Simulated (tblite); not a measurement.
**Geometry relaxation, with input and output: C10H14F4O2Si4**

The run: geometry relaxation of C10H14F4O2Si4, SMILES C[Si@](F)(C#C[Si@](C)(F)C#C[Si@](C)(O)F)C#C[Si@](C)(O)F. Method and program: GFN2-xTB geometry optimisation, gas phase (tblite 0.8.0).

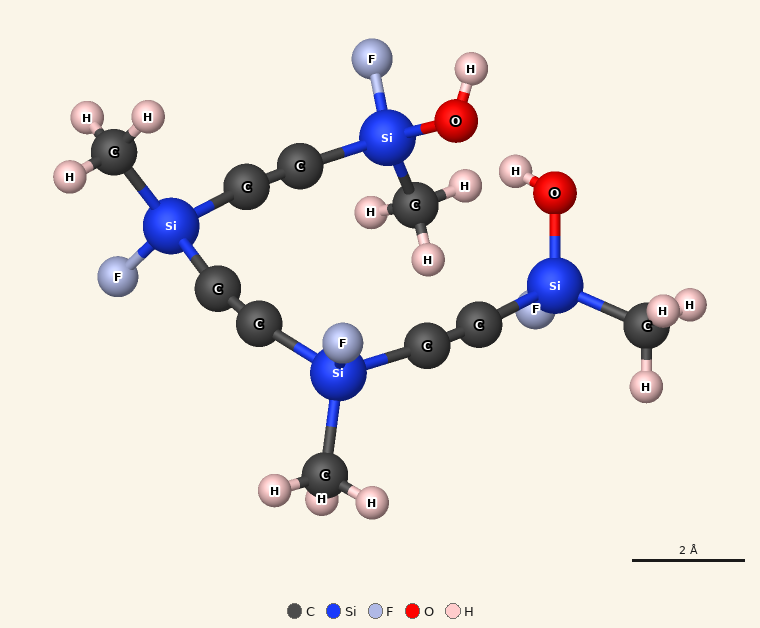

**Figure 1.** The input geometry (ball-and-stick view, seen at a tilt). Bond lengths as drawn: C–C 1.20 Å, C–H 1.08 to 1.11 Å, C–Si 1.85 to 1.89 Å, F–Si 1.59 to 1.61 Å, H–O 0.98 Å and O–Si 1.66 to 1.67 Å.

The input
```
{"job": {"xc": "GFN2-xTB", "basis": "xTB", "kind": "relax"}, "charge": 0, "multiplicity": 1}
C     -3.241600    -3.368000     1.180200
Si    -2.690000    -2.230100    -0.177800
F     -3.780300    -2.252700    -1.330300
C     -1.042100    -2.758900    -0.923000
C      0.079600    -2.889200    -1.320500
Si     1.872800    -2.719000    -1.864500
C      2.127400    -3.090700    -3.657600
F      2.757500    -3.749600    -0.996200
C      2.432400    -0.975400    -1.404400
C      2.645600     0.159000    -1.063200
Si     2.851000     1.928600    -0.494900
C      3.300800     2.047600     1.296400
O      1.502000     2.844000    -0.868700
F      4.049600     2.585000    -1.348800
C     -2.486600    -0.445900     0.425400
C     -2.231800     0.674200     0.767400
Si    -1.703400     2.419700     1.214200
C     -3.031200     3.317600     2.128200
O     -1.154700     3.250200    -0.112800
F     -0.431100     2.280700     2.194600
H     -4.215900    -3.035300     1.594000
H     -2.531400    -3.389000     2.006500
H     -3.367000    -4.380600     0.825600
H      1.805000    -4.121700    -3.891700
H      3.181500    -2.993900    -3.931300
H      1.540800    -2.413300    -4.281100
H      3.464300     3.096200     1.592100
H      2.513500     1.641400     1.934400
H      4.227000     1.501000     1.507800
H      1.723400     3.549200    -1.505500
H     -3.914800     3.456800     1.507300
H     -3.331300     2.783000     3.032700
H     -2.687900     4.316300     2.433700
H     -0.246500     2.992300    -0.380900
```

The first line tells a small driver script what to run in tblite; the rest is the geometry in Å.

Run on 1 CPU thread, shared host.

Run as:
```bash
OMP_NUM_THREADS=1 python <driver script> task.json out
```

Log
```
step      E/eV     max force
  0   -1704.78422    2.009
  1   -1704.81787    4.001
  2   -1705.00297    0.664
  3   -1705.02340    0.437
  4   -1705.03908    0.603
  5   -1705.06402    0.495
  6   -1705.07798    0.217
  7   -1705.08721    0.323
  8   -1705.09096    0.595
  9   -1705.09798    0.177
 10   -1705.10158    0.191
 11   -1705.10403    0.148
 12   -1705.10596    0.110
 13   -1705.10832    0.099
 14   -1705.11040    0.105
 15   -1705.11230    0.097
 16   -1705.11395    0.081
 17   -1705.11560    0.088
 18   -1705.11729    0.092
 19   -1705.11897    0.092
 20   -1705.12055    0.082
 21   -1705.12210    0.081
 22   -1705.12362    0.072
 23   -1705.12500    0.078
 24   -1705.12613    0.065
 25   -1705.12718    0.068
 26   -1705.12839    0.067
 27   -1705.12979    0.064
 28   -1705.13116    0.068
 29   -1705.13242    0.063
 30   -1705.13370    0.082
 31   -1705.13504    0.094
 32   -1705.13630    0.071
 33   -1705.13736    0.070
 34   -1705.13839    0.073
 35   -1705.13964    0.096
 36   -1705.14102    0.098
 37   -1705.14217    0.065
 38   -1705.14305    0.050
 39   -1705.14394    0.069
 40   -1705.14500    0.089
 41   -1705.14602    0.074
 42   -1705.14679    0.058
 43   -1705.14748    0.058
 44   -1705.14850    0.096
 45   -1705.15016    0.133
 46   -1705.15211    0.129
 47   -1705.15350    0.073
 48   -1705.15423    0.056
 49   -1705.15461    0.107
 50   -1705.15520    0.083
 51   -1705.15587    0.058
 52   -1705.15660    0.035
 53   -1705.15660    0.035
 54   -1705.15678    0.034
 55   -1705.15717    0.135
 56   -1705.15748    0.052
 57   -1705.15762    0.035
 58   -1705.15801    0.031
 59   -1705.15831    0.107
 60   -1705.15856    0.118
 61   -1705.15887    0.049
 62   -1705.15936    0.060
 63   -1705.15961    0.057
 64   -1705.15986    0.117
 65   -1705.16011    0.065
 66   -1705.16030    0.044
 67   -1705.16067    0.044
 68   -1705.16096    0.062
 69   -1705.16153    0.067
 70   -1705.16194    0.044
 71   -1705.16224    0.025
 72   -1705.16247    0.034
 73   -1705.16277    0.051
 74   -1705.16313    0.051
 75   -1705.16349    0.040
 76   -1705.16382    0.031
 77   -1705.16413    0.041
 78   -1705.16445    0.039
 79   -1705.16477    0.033
 80   -1705.16508    0.034
 81   -1705.16535    0.036
 82   -1705.16558    0.035
 83   -1705.16576    0.024
 84   -1705.16593    0.026
 85   -1705.16615    0.030
 86   -1705.16641    0.039
 87   -1705.16667    0.032
 88   -1705.16685    0.029
 89   -1705.16699    0.029
 90   -1705.16718    0.039
 91   -1705.16741    0.047
 92   -1705.16766    0.034
 93   -1705.16787    0.031
 94   -1705.16805    0.031
 95   -1705.16825    0.044
 96   -1705.16848    0.047
 97   -1705.16869    0.031
 98   -1705.16886    0.031
 99   -1705.16904    0.032
100   -1705.16922    0.031
101   -1705.16939    0.029
102   -1705.16953    0.024
103   -1705.16964    0.027
104   -1705.16978    0.026
105   -1705.16994    0.035
106   -1705.17011    0.036
107   -1705.17027    0.029
108   -1705.17041    0.029
109   -1705.17051    0.019
110   -1705.17057    0.018
111   -1705.17063    0.019
112   -1705.17073    0.028
113   -1705.17088    0.037
114   -1705.17103    0.033
115   -1705.17112    0.014
116   -1705.17116    0.012
117   -1705.17119    0.015
118   -1705.17124    0.018
119   -1705.17130    0.023
120   -1705.17137    0.020
121   -1705.17140    0.050
122   -1705.17145    0.023
123   -1705.17149    0.027
124   -1705.17154    0.039
125   -1705.17158    0.020
126   -1705.17160    0.018
127   -1705.17163    0.024
128   -1705.17165    0.037
129   -1705.17169    0.027
130   -1705.17177    0.013
131   -1705.17179    0.012
132   -1705.17184    0.016
133   -1705.17187    0.012
134   -1705.17191    0.013
135   -1705.17194    0.013
136   -1705.17198    0.010
137   -1705.17201    0.009
138   -1705.17204    0.009
139   -1705.17206    0.009
140   -1705.17209    0.008
141   -1705.17211    0.010
142   -1705.17213    0.010
143   -1705.17216    0.013
144   -1705.17219    0.012
145   -1705.17221    0.008
146   -1705.17223    0.006
147   -1705.17224    0.007
148   -1705.17225    0.011
149   -1705.17227    0.011
150   -1705.17230    0.010
151   -1705.17232    0.009
152   -1705.17234    0.009
153   -1705.17237    0.011
154   -1705.17239    0.011
155   -1705.17242    0.010
156   -1705.17245    0.011
157   -1705.17248    0.013
158   -1705.17253    0.018
159   -1705.17257    0.016
160   -1705.17260    0.009
161   -1705.17262    0.007
162   -1705.17263    0.007
163   -1705.17264    0.010
164   -1705.17266    0.012
165   -1705.17269    0.012
166   -1705.17271    0.009
167   -1705.17272    0.007
168   -1705.17274    0.009
169   -1705.17275    0.011
170   -1705.17277    0.011
171   -1705.17280    0.011
172   -1705.17282    0.010
173   -1705.17285    0.012
174   -1705.17288    0.013
175   -1705.17291    0.012
176   -1705.17294    0.009
177   -1705.17296    0.007
178   -1705.17297    0.007
179   -1705.17299    0.007
180   -1705.17300    0.008
181   -1705.17302    0.008
182   -1705.17304    0.008
183   -1705.17305    0.008
184   -1705.17307    0.009
185   -1705.17308    0.022
186   -1705.17309    0.016
187   -1705.17311    0.009
188   -1705.17312    0.023
189   -1705.17312    0.021
190   -1705.17313    0.006
191   -1705.17314    0.006
192   -1705.17314    0.015
193   -1705.17314    0.015
194   -1705.17315    0.005
195   -1705.17315    0.005
196   -1705.17316    0.008
197   -1705.17316    0.008
198   -1705.17317    0.005
199   -1705.17317    0.004
```

Trajectory as extended XYZ (Å, eV, eV/Å), 3 of the 12 frames kept, from step=0 to step=199
```
34
Properties=species:S:1:pos:R:3:forces:R:3 step=0 energy=-1704.78422
C    -3.2416   -3.3680    1.1802   -0.6680  -0.0380   0.9210
Si   -2.6900   -2.2301   -0.1778    1.4260   0.9420   0.2690
F    -3.7803   -2.2527   -1.3303   -0.6480   0.0220  -0.7380
C    -1.0421   -2.7589   -0.9230   -1.7850   0.5170   0.7070
C     0.0796   -2.8892   -1.3205    1.9310   0.1080  -0.5450
Si    1.8728   -2.7190   -1.8645   -0.5740   0.7210   1.0280
C     2.1274   -3.0907   -3.6576   -0.0150  -0.5030  -0.9560
F     2.7575   -3.7496   -0.9962    0.1050  -0.1200   0.1500
C     2.4324   -0.9754   -1.4044   -0.4280  -1.1270  -0.2150
C     2.6456    0.1590   -1.0632   -0.0030   0.9990   0.1830
Si    2.8510    1.9286   -0.4949   -0.9670  -0.3690  -0.5430
C     3.3008    2.0476    1.2964    0.2880   0.2460   0.9320
O     1.5020    2.8440   -0.8687    1.1600   0.1090  -0.5390
F     4.0496    2.5850   -1.3488    0.1360   0.1620  -0.2710
C    -2.4866   -0.4459    0.4254   -0.2180  -1.8260  -0.6860
C    -2.2318    0.6742    0.7674    0.4990   1.3790   0.3720
Si   -1.7034    2.4197    1.2142    0.5360  -0.2100  -1.6230
C    -3.0312    3.3176    2.1282   -0.6370   0.8030   0.5140
O    -1.1547    3.2502   -0.1128    0.1810  -0.9500   0.9520
F    -0.4311    2.2807    2.1946    0.3190  -0.1420   0.2080
H    -4.2159   -3.0353    1.5940    0.5360  -0.2370  -0.2010
H    -2.5314   -3.3890    2.0065   -0.0910  -0.0100  -0.0910
H    -3.3670   -4.3806    0.8256   -0.0480  -0.2180  -0.0350
H     1.8050   -4.1217   -3.8917    0.2090   0.4950   0.0270
H     3.1815   -2.9939   -3.9313   -0.2320  -0.0410  -0.0610
H     1.5408   -2.4133   -4.2811    0.1740  -0.1450   0.0130
H     3.4643    3.0962    1.5921   -0.0730  -0.4130  -0.0490
H     2.5135    1.6414    1.9344    0.1820   0.1040  -0.0780
H     4.2270    1.5010    1.5078   -0.2960   0.1400  -0.0160
H     1.7234    3.5492   -1.5055   -0.4510  -0.4930   0.4970
H    -3.9148    3.4568    1.5073    0.0500  -0.0120   0.1260
H    -3.3313    2.7830    3.0327    0.0380   0.0970  -0.1970
H    -2.6879    4.3163    2.4337   -0.1530  -0.3150  -0.0710
H    -0.2465    2.9923   -0.3809   -0.4830   0.3260   0.0180
34
Properties=species:S:1:pos:R:3:forces:R:3 step=108 energy=-1705.17041
C    -3.2549   -3.3930    1.2007   -0.0030  -0.0050   0.0090
Si   -2.6396   -2.1984   -0.1286   -0.0190  -0.0030   0.0080
F    -3.7535   -2.1553   -1.3058   -0.0050  -0.0030  -0.0150
C    -1.0183   -2.6599   -0.8926    0.0160  -0.0070  -0.0050
C     0.1110   -2.7761   -1.3099   -0.0020  -0.0110   0.0050
Si    1.8643   -2.6841   -1.8876    0.0210  -0.0010  -0.0140
C     2.1229   -3.0984   -3.7137   -0.0020  -0.0010   0.0010
F     2.7507   -3.7099   -1.0014    0.0000  -0.0060  -0.0060
C     2.3593   -0.9601   -1.4178    0.0020  -0.0020   0.0010
C     2.5527    0.1842   -1.0790   -0.0010  -0.0040  -0.0050
Si    2.7995    1.9276   -0.5131   -0.0040  -0.0030   0.0000
C     2.9878    2.1462    1.3447   -0.0020   0.0020  -0.0020
O     1.5725    2.8734   -1.0382    0.0070   0.0150  -0.0030
F     4.1058    2.4778   -1.3031   -0.0070   0.0000   0.0020
C    -2.3322   -0.4646    0.4384   -0.0050   0.0270   0.0090
C    -1.9947    0.6493    0.7665   -0.0060  -0.0100   0.0060
Si   -1.5005    2.3576    1.2978   -0.0070   0.0090   0.0110
C    -2.9218    3.2977    2.1083    0.0020   0.0020  -0.0010
O    -0.8711    3.2546    0.1230    0.0000  -0.0030   0.0120
F    -0.3282    2.0916    2.3970   -0.0080   0.0030   0.0010
H    -4.2143   -3.0731    1.5999    0.0010   0.0030  -0.0030
H    -2.5566   -3.4572    2.0294    0.0080   0.0080  -0.0030
H    -3.3833   -4.3949    0.7981   -0.0020   0.0050  -0.0030
H     1.8305   -4.1242   -3.9252    0.0080   0.0080  -0.0040
H     3.1660   -2.9859   -3.9998   -0.0120  -0.0030   0.0060
H     1.5315   -2.4476   -4.3511    0.0080  -0.0070   0.0020
H     3.3097    3.1546    1.5916    0.0000   0.0020  -0.0050
H     2.0510    1.9621    1.8594    0.0000  -0.0020   0.0010
H     3.7246    1.4556    1.7441   -0.0030   0.0040  -0.0030
H     1.5500    3.1933   -1.9379    0.0070  -0.0070   0.0030
H    -3.7400    3.4492    1.4116    0.0090  -0.0040  -0.0010
H    -3.3122    2.7538    2.9636    0.0050   0.0050  -0.0070
H    -2.5978    4.2754    2.4537    0.0020  -0.0080   0.0010
H     0.0154    3.1084   -0.2361   -0.0080  -0.0030   0.0000
34
Properties=species:S:1:pos:R:3:forces:R:3 step=199 energy=-1705.17317
C    -3.2335   -3.3342    1.1831    0.0000   0.0010  -0.0020
Si   -2.5995   -2.1544   -0.1511    0.0000   0.0010   0.0010
F    -3.6982   -2.1075   -1.3432    0.0030   0.0000   0.0010
C    -0.9783   -2.6436   -0.9017    0.0010   0.0020   0.0020
C     0.1459   -2.7990   -1.3205   -0.0040   0.0020   0.0000
Si    1.8999   -2.7320   -1.9035   -0.0010   0.0020   0.0010
C     2.1606   -3.1364   -3.7310    0.0000  -0.0010  -0.0010
F     2.7778   -3.7714   -1.0258   -0.0010   0.0010   0.0010
C     2.3942   -1.0087   -1.4290    0.0000  -0.0010   0.0000
C     2.5625    0.1403   -1.0925    0.0000   0.0020  -0.0010
Si    2.7633    1.8935   -0.5375    0.0010  -0.0020   0.0020
C     2.9277    2.1416    1.3184    0.0000  -0.0010   0.0010
O     1.5169    2.8081   -1.0702    0.0010  -0.0020  -0.0030
F     4.0620    2.4662   -1.3230   -0.0030  -0.0010   0.0000
C    -2.2999   -0.4232    0.4304    0.0010  -0.0020   0.0010
C    -1.9794    0.6844    0.7944    0.0010  -0.0020  -0.0020
Si   -1.5000    2.3829    1.3705    0.0010  -0.0030  -0.0010
C    -2.9381    3.3205    2.1506   -0.0010   0.0000   0.0010
O    -0.8407    3.3014    0.2300    0.0000   0.0000   0.0000
F    -0.3627    2.0928    2.4991    0.0020   0.0000   0.0000
H    -4.1820   -2.9916    1.5892    0.0010   0.0000  -0.0010
H    -2.5292   -3.4109    2.0059    0.0000   0.0010  -0.0020
H    -3.3876   -4.3335    0.7834    0.0000   0.0000  -0.0010
H     1.8698   -4.1605   -3.9510   -0.0010  -0.0020   0.0000
H     3.2047   -3.0226   -4.0118    0.0020  -0.0010   0.0010
H     1.5730   -2.4815   -4.3672   -0.0010   0.0000   0.0000
H     3.1774    3.1727    1.5553   -0.0020  -0.0010  -0.0020
H     2.0050    1.8973    1.8334   -0.0010   0.0020   0.0000
H     3.7101    1.5088    1.7263    0.0020   0.0010   0.0010
H     1.4515    3.0620   -1.9885    0.0010   0.0030   0.0000
H    -3.7212    3.5096    1.4238   -0.0010   0.0020   0.0000
H    -3.3747    2.7571    2.9696   -0.0010  -0.0010   0.0020
H    -2.6114    4.2795    2.5421    0.0000   0.0020   0.0010
H     0.0208    3.1217   -0.1709   -0.0010   0.0010   0.0000
```

Results in brief

```csv
quantity,value
outcome,converged
total energy,−1705.1732 eV
wall time,5 s
peak memory,0.19 GiB
```

Hardware: one thread of Arm Neoverse V2. The machine was shared with other jobs.
